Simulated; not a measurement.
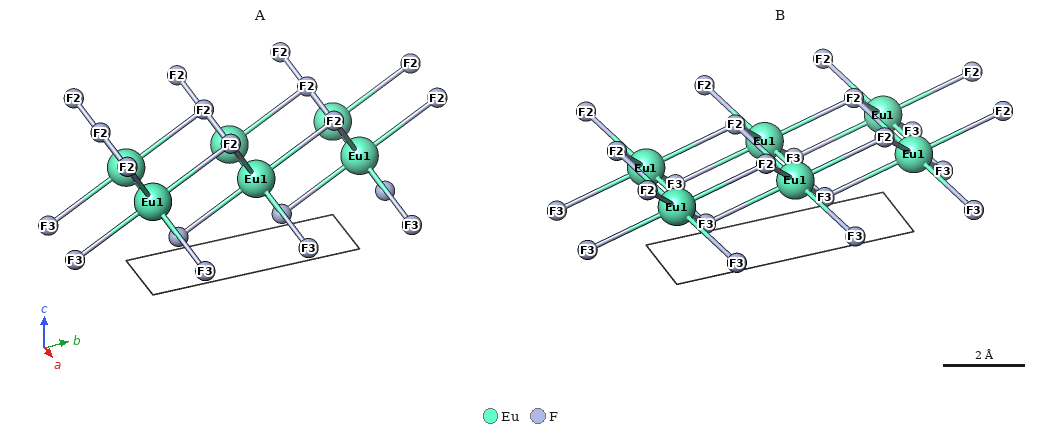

Two geometries of a slab of composition EuF$_{2}$ (coarse preliminary run), drawn at one scale. One is the start of a relaxation, the other its converged end. Style: ball-and-stick. Shown: the 1 × 2 repeat of the cell, outlined in the plane, without the vacuum, slightly off an axis.

These are results of an electronic-structure code, DFT PBE+U+D3(BJ), scalar-relativistic, plane waves, PAW, not measurements. Settings: plane-wave cutoff 420 eV; k-point mesh 6 × 6 × 1; occupations gaussian; smearing width 0.1 eV; U Eu 6.0 eV; collinear spin; cell and atoms relaxed; force threshold 0.05 eV/Å; at most 80 steps.

Q: Which geometry has the lower energy?

A: Structure B is the relaxed one. The energy falls by 0.860 eV per cell of the calculation in 9 accepted moves (12 points after the start). The largest force component goes from 0.75 to 0.0016 eV/Å. The SCF was repeated 3 times at an unchanged geometry on a basis and grid sized afresh for the cell, which shifted the energy by 0.144 eV per cell of the calculation at most. The largest moves relative to the cell and the layer's centre, 0.40 Å, are those of F2 and F3. F3 goes along the normal (+c). Eu stays in place. In the plane the drawn cell goes a 3.412 → 3.913 Å (+14.7 %), b 6.824 → 7.826 Å (+14.7 %). Near-neighbour distances that change, for instance: Eu1–Eu1 3.412 → 3.913 Å, Eu1–F2 2.411 → 2.467 Å. Among the angles between lasting bonds that change: F2–Eu1–F3 89.9° → 75.0°, F2–Eu1–F2 90.1° → 105.0°, Eu1–F2–Eu1 90.1° → 105.0°. The run took 32 s on 4 threads of Arm Neoverse V2 (shared host), peak memory 0.83 GiB.
